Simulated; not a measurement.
## Single-point calculation, with input and output: Br

The run: single-point calculation of Br (P6₃/mmc, 2 atoms in the cell). Method and program: DFT, PBEsol, PAW with the program's default frozen-core files, scalar-relativistic, no spin polarisation.

It belongs to a series of runs on one base structure; here: volume scaled by 0.52, PAW files. Figures and captions count atoms from 1; the log counts them from 0 in places.

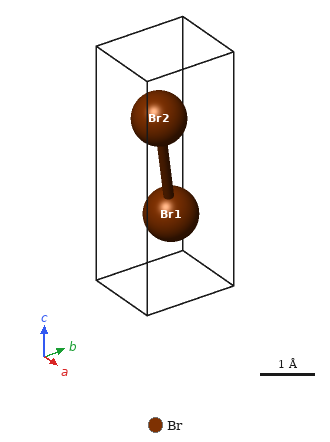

**Figure 1.** The input geometry (ball-and-stick view of the cell of the calculation, seen slightly off an axis; atoms are numbered from 1 in the order of the input). An atom can appear more than once, as a periodic image. Near neighbours in the periodic cell (some may lie outside the picture): Br has 12 Br at 2.61 to 2.74 Å.

Input
```yaml
crystal:
  lattice:
    - [2.610784333, 0.0, 0.0]
    - [-1.3053921665, 2.2610055562, 0.0]
    - [0.0, 0.0, 4.5697120897]
  atoms:
    - { symbol: Br, position: [0.3333333333, 0.6666666667, 0.25] }
    - { symbol: Br, position: [0.6666666667, 0.3333333333, 0.75] }
kpoints:
  mp_grid: { grid: [14, 14, 8] }
scf:
  occupations: { method: fermi_dirac, width: 0.1 }
hamiltonian:
  xc: pbesol
  pseudopotentials: { kind: paw }
output:
  forces: true
  stress: true
  eigenvalues: true
  populations: true
```

Run as:
```bash
dft run input.yaml --threads 1 --pin off --max-ram 2048MiB --backend cpu --events-out ev --progress --plain --runs-dir out
```

What the program printed
```
Engine: dft, aarch64-unknown-linux-gnu
Pseudopotentials: kind: paw
Pseudopotential: Br, paw, valence charge 7, recommended cutoff 420 eV (normal), Br.paw
Functional definition: PBEsol
  exchange = pbesol_x
  correlation = pbesol_c
Crystal: 2 atoms, lattice volume = 26.975 Å³
Basis set: ecut = 420 eV, 549 PW (Γ), exchange–correlation on 36×36×64 points (8 copies of the dense FFT grid, shifted against one another)
Bands: 11, of which v1, the nominal top of the filled ones, is band 7 counted from 1 (6 counted from 0)
Symmetry: 24 space group operations
Space group: P63/mmc (ITA 194), of the structure as read, at distance tolerance 3.0e-5 Å
k-points: 120 of 1568
Non-local potential: Br, projectors of the file, l = 0: 2, l = 1: 2, l = 2: 2
PAW form: soft (Blöchl's): semilocal exchange-correlation on the pseudo side does not see the compensation charge
PAW frozen core: Br, regenerated for the run's functional, and the local potential with it (the file was generated under x = pbe(κ = 0.804, μ = 0.2195149727645171), c = pbe(β = 0.06672455060314922))
PAW one-centre angular grid: Br, 110 points (default); XC on 64 Gauss nodes
Initial density: superposition of atomic densities (neutral atoms: chi_scale 0, normalization atom), corrected by the library's trained network
Initial wavefunctions: pseudopotential atomic-orbital guess
Functional: x = pbesol(κ = 0.804, μ = 0.12345679012345678), c = pbesol(β = 0.046)
SCF iter   1: F=—  HF=-5468.195065 eV  |F-HF|=—  |Δ(HF+E_count)|=         —  Δρ=1.09e-2  dr2=2.43e-2  ethr=1.77e-3  ⟨swp⟩=6.7  Hψ=9442  notcnv=0
preconditioner: auto → none  [metal: Δε(μ)=0.045 eV  Ē_g=15.452 eV  σ=0.100 eV  W_gap=0.11  n_scr=2 (ndim 8)  ℏωp=26.8 eV  f_vac=0.000  D(μ)=1.06/eV (n_scr^D=2)  sad-step TF]
SCF iter   2: F=—  HF=-5468.190413 eV  |F-HF|=—  |Δ(HF+E_count)|=   4.65e-3  Δρ=6.46e-3  dr2=8.94e-3  ethr=1.73e-4  ⟨swp⟩=1.9  Hψ=2653  notcnv=0
SCF iter   3: F=—  HF=-5468.187958 eV  |F-HF|=—  |Δ(HF+E_count)|=   2.46e-3  Δρ=4.42e-4  dr2=1.96e-5  ethr=6.39e-5  ⟨swp⟩=2.4  Hψ=2142  notcnv=0
SCF iter   4: F=—  HF=-5468.187953 eV  |F-HF|=—  |Δ(HF+E_count)|=   5.24e-6  Δρ=1.35e-4  dr2=4.02e-6  ethr=1.40e-7  ⟨swp⟩=3.2  Hψ=2647  notcnv=0
SCF iter   5: F=—  HF=-5468.187952 eV  |F-HF|=—  |Δ(HF+E_count)|=   1.64e-6  Δρ=2.30e-5  dr2=1.12e-7  ethr=2.87e-8  ⟨swp⟩=2.6  Hψ=2211  notcnv=0
SCF iter   6: F=-5468.187951 eV  HF=-5468.187951 eV  |F-HF|=3.94e-10  |Δ(HF+E_count)|=   7.21e-8  Δρ=2.68e-6  dr2=7.89e-10  ethr=7.14e-10  ⟨swp⟩=7.3  Hψ=7573  notcnv=0
SCF 1 converged in 6 iterations: F = -5468.187951 eV  dr2 = 7.89e-10
  greatest PAW one-centre occupation: 0.937 electrons in one spin orbital (limit 2), on the Br atom at site 1 (counted from 0), in its partial waves of l = 0
SCF converged after 6 iterations
Free energy (F): -5468.187951 eV
Harris-Foulkes:  -5468.187951 eV  (|F-HF|=3.94e-10)
Internal energy: -5468.151846 eV  (E = F + TS)
E sigma→0 (E₀):  -5468.169899 eV
Entropy (-TS):   -0.036105 eV (-18.052 meV/atom)
Fermi energy:    15.903239 eV
--- Per-component energies (eV) ---
  E_band       = 105.438207
  E_kinetic    = 288.658658
  E_local      = -131.698832  (includes V_loc(G=0)·N_el)
  E_nonlocal   = 145.626140
  E_hartree    = 22.857064
  E_xc         = -531.004162
  E_vxc        = -218.354563  (∫ρ·V_xc dr)
  E_paw        = -4407.271061  (= ΣΔE_a)
  E_vpaw       = -24.507533  (= ΣTr[D̂ρ^β])
  E_aug_tail   = -0.000000  (compensation charges beyond the density's cutoff)
  E_ewald      = -855.504194
  E_core_change = 0.184541  (= ΣΔE_core)
  E_smearing   = -0.036105  (= −TS)
  E_closure    = 0.000000  (closes the sum)
  Σ components = -5468.187951   (vs F -5468.187951, Δ=0.00e0)
--- Forces (eV/Å), atoms counted from 1 ---
  atom   1  Br    -0.00000000     0.00000000     0.00000000
  atom   2  Br     0.00000000    -0.00000000     0.00000000
  max |Σ_I F_I| component: 0.00e0 eV/Å
--- Stress (GPa, compression-positive) ---
       94.990551      -0.000000       0.000000
        0.000000      94.990551       0.000000
        0.000000       0.000000      94.851962
  P = ⅓ Tr σ = 94.9444 GPa (949.444 kbar)
--- Band table (eV; the first three rows and the last of 120) ---
  k-point 0: bands = ["-6.2945", "-2.0304", "4.5374", "17.8999", "17.9854", "17.9854", "19.5128", "19.5128", "26.2977", "26.4509", "28.8000"]
  k-point 1: bands = ["-6.1960", "-2.3593", "5.0671", "17.0096", "18.0410", "18.0410", "19.4550", "19.4550", "26.3810", "27.0303", "28.6822"]
  k-point 2: bands = ["-5.9026", "-3.1158", "6.4222", "15.0173", "18.2011", "18.2011", "19.2886", "19.2886", "26.6240", "27.7748", "28.4991"]
  k-point 119: bands = ["0.8977", "0.8977", "6.6994", "6.6994", "8.4659", "8.4659", "15.5966", "15.5966", "23.6901", "23.6901", "25.3745"]
--- Löwdin populations: 2 sites ---
  site symbol       q [e]
     0     Br      6.8572
     1     Br      6.8572
  spilling = 0.020403 (of n_electrons = 14.000000)
```

File populations.tsv
```
# site	symbol	l	j	q
# orbitals = lowdin
# n_electrons = 14.000000
# spilling = 0.020403
0	Br	0_4S	-	1.979749
0	Br	1_4P	-	4.877432
1	Br	0_4S	-	1.979749
1	Br	1_4P	-	4.877432
```

Results in brief

- outcome: converged
- space group (tolerance 0.01 Å): P6₃/mmc (194)
- electrons treated: 14
- free energy: −5468.1880 eV
- Fermi energy: 15.903 eV
- pressure: 94.94 GPa
- largest force (length of the vector): under 0.001 eV/Å
- hardware: 1 thread of Arm Neoverse V1, 112 GiB of memory available, shared host
- wall time: 3.2 s
- peak memory: 0.3 GiB

Notes

The cell is under a pressure of 95 GPa at this level, so it is not at its equilibrium volume.
